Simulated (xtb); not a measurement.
# GFN2-xTB run of Li3N3H6 ((LiNH2)3 ring)

What is the vertical ionisation energy of Li3N3H6 ((LiNH2)3 ring) at GFN2-xTB? 

Program for the calculation: xtb 6.7.1.

6 further runs of the same task are left out: 6 set aside as unsound or not needed.

### Step 1. The molecule

Li3N3H6 has 12 atoms, charge 0, and is taken as a singlet. Geometry: a GFN2-xTB relaxation, a rough one for these elements and not checked as a minimum.

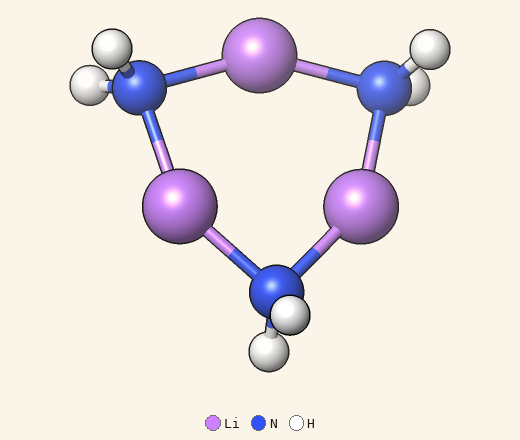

Viewed from a chosen angle; lithium purple, nitrogen blue, hydrogen white.

### Step 2. Energy and gradient at GFN2-xTB

Contents of coord:

```
$coord angs
    -0.8576300    -0.9499500     0.8848200  Li
    -1.9975700     0.4915800     0.4395100  N
    -0.6181400     1.3178100    -0.5564000  Li
     1.1611200     1.2870400    -1.1918400  N
     1.4807600    -0.3588400    -0.3190000  Li
     0.8376100    -1.7764700     0.7554200  N
    -2.3628100     1.0283100     1.2248200  H
    -2.8410500     0.2484300    -0.0777300  H
     1.7535800     2.0667000    -0.9127000  H
     1.2660000     1.2763500    -2.2050800  H
     1.3291700    -1.9315300     1.6337700  H
     0.8489600    -2.6994300     0.3244000  H
$end
```

Launch:

```bash
xtb coord --grad --json --gfn 2 | tee out.txt
```

Output:

```text
* xtb version 6.7.1
[...]
          :  # basis functions                  30          :
[...]
          :  # electrons                        24          :
[...]
          :  Hamiltonian                  GFN2-xTB          :
[...]
          :  net charge                          0          :
          :  unpaired electrons                  0          :
[...]
   *** convergence criteria satisfied after 10 iterations ***
[...]
         ::                     SUMMARY                     ::
         :::::::::::::::::::::::::::::::::::::::::::::::::::::
         :: total energy             -12.657148917233 Eh    ::
         :: gradient norm              0.000779279616 Eh/a0 ::
         :: HOMO-LUMO gap              3.396117629917 eV    ::
         ::.................................................::
         :: SCC energy               -12.794251026941 Eh    ::
         :: -> isotropic ES            0.147101966900 Eh    ::
         :: -> anisotropic ES          0.004090711250 Eh    ::
         :: -> anisotropic XC          0.010949898492 Eh    ::
         :: -> dispersion             -0.003669069114 Eh    ::
         :: repulsion energy           0.137102109708 Eh    ::
         :: add. restraining           0.000000000000 Eh    ::
         :: total charge               0.000000000000 e     ::
         :::::::::::::::::::::::::::::::::::::::::::::::::::::
[...]
        12        2.0000           -0.3070423              -8.3550 (HOMO)
        13                         -0.1822372              -4.9589 (LUMO)
[...]
     #   Z          covCN         q      C6AA      α(0)
     1   3 Li       3.299     0.458     6.145     4.552
     2   7 N        3.131    -0.657    38.594     9.227
     3   3 Li       3.299     0.458     6.144     4.552
     4   7 N        3.132    -0.657    38.600     9.228
     5   3 Li       3.299     0.458     6.145     4.552
     6   7 N        3.131    -0.657    38.596     9.227
     7   1 H        0.869     0.099     1.800     2.101
     8   1 H        0.869     0.099     1.799     2.101
     9   1 H        0.869     0.100     1.797     2.099
    10   1 H        0.870     0.099     1.800     2.101
    11   1 H        0.869     0.100     1.798     2.100
    12   1 H        0.869     0.099     1.800     2.101
[...]
molecular dipole:
                 x           y           z       tot (Debye)
 q only:        0.003       0.003       0.002
   full:        0.001      -0.000      -0.004       0.010
molecular quadrupole (traceless):
[...]
          | TOTAL ENERGY              -12.657148917233 Eh   |
          | GRADIENT NORM               0.000779279616 Eh/α |
          | HOMO-LUMO GAP               3.396117629917 eV   |
           -------------------------------------------------
[...]
```

Standard error:

```text
normal termination of xtb
```

Run time: 0.059 s. Hardware: 1 thread of Intel Xeon Platinum 8259CL at 2.50GHz (Skylake/Cascade Lake), shared host.

### Step 3. The doublet cation at the same level

Contents of detailed.inp:

```
$chrg 1
$spin 1
$end
```

Contents of mol.coord:

```
$coord
     -1.620685816263     -1.795145332088      1.672067469591  li
     -3.774860214769      0.928951568344      0.830553529034  n
     -1.168115306676      2.490299984293     -1.051443615742  li
      2.194198797825      2.432153111438     -2.252251184374  n
      2.798230856301     -0.678109322561     -0.602822633756  li
      1.582853499248     -3.357041768614      1.427536909065  n
     -4.465063784527      1.943224271214      2.314574351964  h
     -5.368806406368      0.469464661141     -0.146888411667  h
      3.313785937621      3.905496981764     -1.724753033946  h
      2.392393273776      2.411951939166     -4.166997282890  h
      2.511767273069     -3.650062701498      3.087377850630  h
      1.604301890762     -5.101183392599      0.613027154829  h
$end
```

Launch:

```bash
xtb mol.coord --gfn 2 --input detailed.inp --grad --parallel 1 > out.txt
```

Output:

```text
* xtb version 6.7.1
[...]
          :  # basis functions                  30          :
[...]
          :  # electrons                        23          :
[...]
          :  Hamiltonian                  GFN2-xTB          :
[...]
          :  net charge                          1          :
          :  unpaired electrons                  1          :
[...]
   *** convergence criteria satisfied after 21 iterations ***
[...]
         ::                     SUMMARY                     ::
         :::::::::::::::::::::::::::::::::::::::::::::::::::::
         :: total energy             -12.240459570419 Eh    ::
         :: gradient norm              0.009627716376 Eh/a0 ::
         :: HOMO-LUMO gap              4.303518471142 eV    ::
         ::.................................................::
         :: SCC energy               -12.377561680123 Eh    ::
         :: -> isotropic ES            0.172088160485 Eh    ::
         :: -> anisotropic ES         -0.003696343966 Eh    ::
         :: -> anisotropic XC          0.011077240476 Eh    ::
         :: -> dispersion             -0.003182027188 Eh    ::
         :: repulsion energy           0.137102109704 Eh    ::
         :: add. restraining           0.000000000000 Eh    ::
         :: total charge               1.000000000014 e     ::
         :::::::::::::::::::::::::::::::::::::::::::::::::::::
[...]
        12        1.2244           -0.5281008             -14.3704 (HOMO)
        13                         -0.3699494             -10.0668 (LUMO)
[...]
     #   Z          covCN         q      C6AA      α(0)
     1   3 li       3.299     0.567     5.753     4.404
     2   7 n        3.131    -0.581    35.909     8.900
     3   3 li       3.299     0.567     5.752     4.404
     4   7 n        3.132    -0.581    35.921     8.902
     5   3 li       3.299     0.567     5.752     4.404
     6   7 n        3.131    -0.581    35.910     8.900
     7   1 h        0.869     0.174     1.249     1.750
     8   1 h        0.869     0.174     1.248     1.750
     9   1 h        0.869     0.174     1.247     1.749
    10   1 h        0.870     0.173     1.251     1.751
    11   1 h        0.869     0.174     1.248     1.749
    12   1 h        0.869     0.174     1.249     1.750
[...]
molecular dipole:
                 x           y           z       tot (Debye)
 q only:        0.002       0.004       0.004
   full:        0.000      -0.000      -0.001       0.003
molecular quadrupole (traceless):
[...]
          | TOTAL ENERGY              -12.240459570419 Eh   |
          | GRADIENT NORM               0.009627716376 Eh/α |
          | HOMO-LUMO GAP               4.303518471142 eV   |
           -------------------------------------------------
[...]
```

Standard error:

```text
normal termination of xtb
```

Wall time 0.056 s (1 thread of Intel Xeon Platinum 8259CL at 2.50GHz (Skylake/Cascade Lake), shared host).

### Step 4. What came out

At GFN2-xTB:

```
                                          quantity         value
                     singlet Li3N3H6: total energy  -12.65715 Eh
                    singlet Li3N3H6: dipole moment        0.01 D
                      singlet Li3N3H6: HOMO energy      -8.36 eV
                      singlet Li3N3H6: LUMO energy      -4.96 eV
                    singlet Li3N3H6: HOMO–LUMO gap       3.40 eV
                singlet Li3N3H6: dispersion energy  -9.63 kJ/mol
         singlet Li3N3H6: largest force on an atom    0.021 eV/Å
   singlet Li3N3H6: mean polarisability (D4 model)    53.9 bohr³
                      doublet cation: total energy  -12.24046 Eh
       doublet cation: HOMO energy (partly filled)     -14.37 eV
                       doublet cation: LUMO energy     -10.07 eV
                 doublet cation: dispersion energy  -8.35 kJ/mol
          doublet cation: largest force on an atom    0.218 eV/Å
    doublet cation: mean polarisability (D4 model)    50.4 bohr³
vertical ionisation energy (to the doublet cation)     11.339 eV
```

In words: Removing an electron at fixed nuclei costs 11.34 eV (261 kcal/mol). No empirical shift is applied, and without it xTB methods put this difference several eV too high. Mulliken charges (singlet Li3N3H6) run from -0.66 on N4 to +0.46 on Li3. Mulliken charges (doublet cation) run from -0.58 on N4 to +0.57 on Li3.
